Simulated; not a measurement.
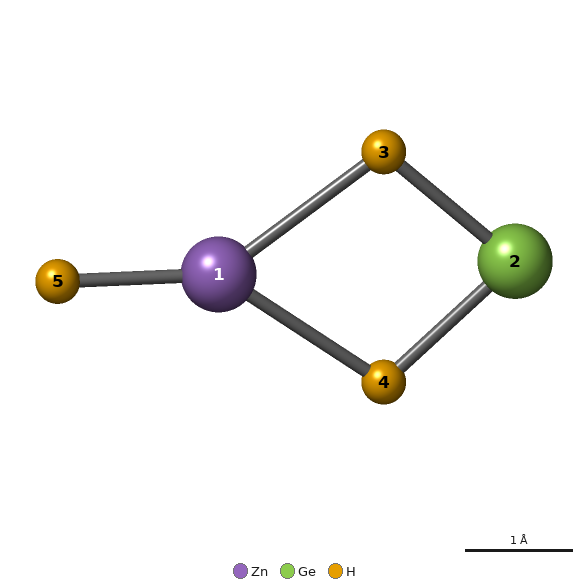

The atoms are numbered. The species has charge +1 and is a spin singlet. The computed structure is the end point of a PBE0-D4/def2-TZVP optimisation. No frequency run is at hand to confirm it as a minimum.

Give the bond lengths.

```json
{"bond": "Zn1–H3", "length (Å)": "1.927"}
{"bond": "Zn1–H4", "length (Å)": "1.926"}
{"bond": "Zn1–H5", "length (Å)": "1.523"}
{"bond": "Ge2–H3", "length (Å)": "1.677"}
{"bond": "Ge2–H4", "length (Å)": "1.677"}
```

Run time: the PBE0-D4/def2-TZVP run behind this (5 atoms in its input) needed 14 s of wall time on 2 threads of Arm Neoverse V1. The host was shared, and the program was a development build.
